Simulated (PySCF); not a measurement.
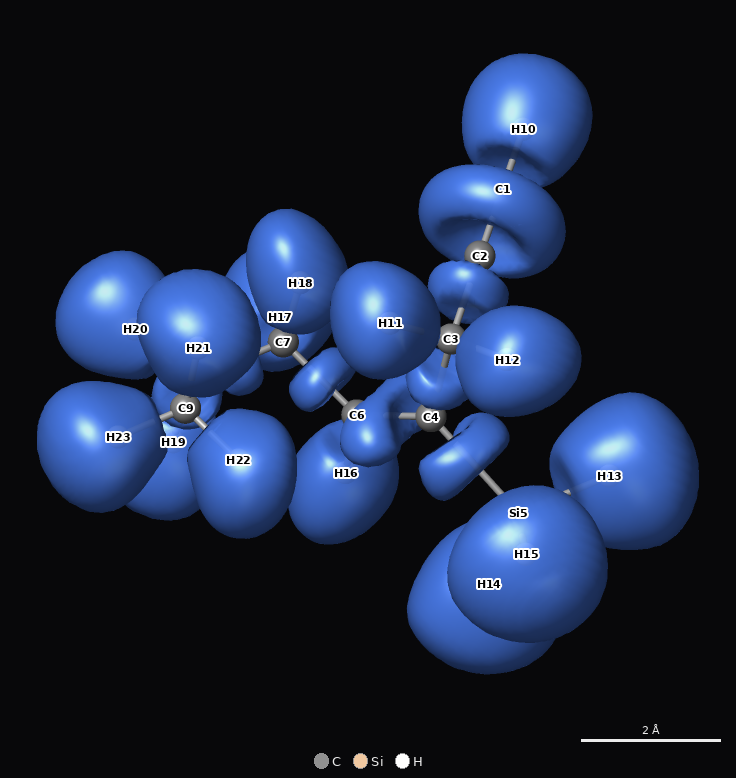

C8H14Si. Isosurface of the electron localisation function at 0.75 (blue), seen across its widest extent. Core shells and regions of very low density are left out.

Geometry: GFN2-xTB.

All numbers below come from PBE0/pcSseg-1, SCF density, gas phase, non-relativistic (PySCF).

```xyz
23

C     3.2215   -0.6644   -1.1912
C     2.4962   -0.3301   -0.2999
C     1.5848    0.0437    0.7626
C     0.3513   -0.8372    0.7392
Si    0.2208   -2.1121    2.1190
C    -0.5640   -0.7344   -0.2219
C    -0.5701    0.2087   -1.3833
C    -1.7715    1.1589   -1.3178
C    -1.6724    2.1117   -0.1332
H     3.8687   -0.9466   -1.9666
H     1.3076    1.0959    0.6429
H     2.1020   -0.0608    1.7208
H     1.3726   -3.0163    2.0604
H    -1.0288   -2.8589    1.9813
H     0.2465   -1.4055    3.4060
H    -1.4297   -1.3855   -0.1840
H    -0.6389   -0.3821   -2.3018
H     0.3539    0.7848   -1.4308
H    -2.6899    0.5729   -1.2353
H    -1.8239    1.7351   -2.2443
H    -0.7821    2.7321   -0.2173
H    -1.6181    1.5526    0.7986
H    -2.5415    2.7644   -0.0935
```

> Where are the electrons localised?

The ELF exceeds this value in seven regions between bonded C–C atoms (shared pairs), one region between bonded C–Si atoms (shared pairs) and 14 regions around hydrogen nuclei.

Values along some short contacts:
C–C (1.20 Å): the ELF peaks at about 0.85 between the atoms: a short, multiple covalent bond. C–Si (1.88 Å): the ELF peaks at about 0.95 between the atoms; a shared electron pair.

Timing: the PBE0/pcSseg-1 NMR shielding run behind this (23 atoms in its input) took 48 s of wall time on one thread of Intel Xeon 6975P-C, with a peak memory of 1.1 GiB. The host was shared with other jobs.
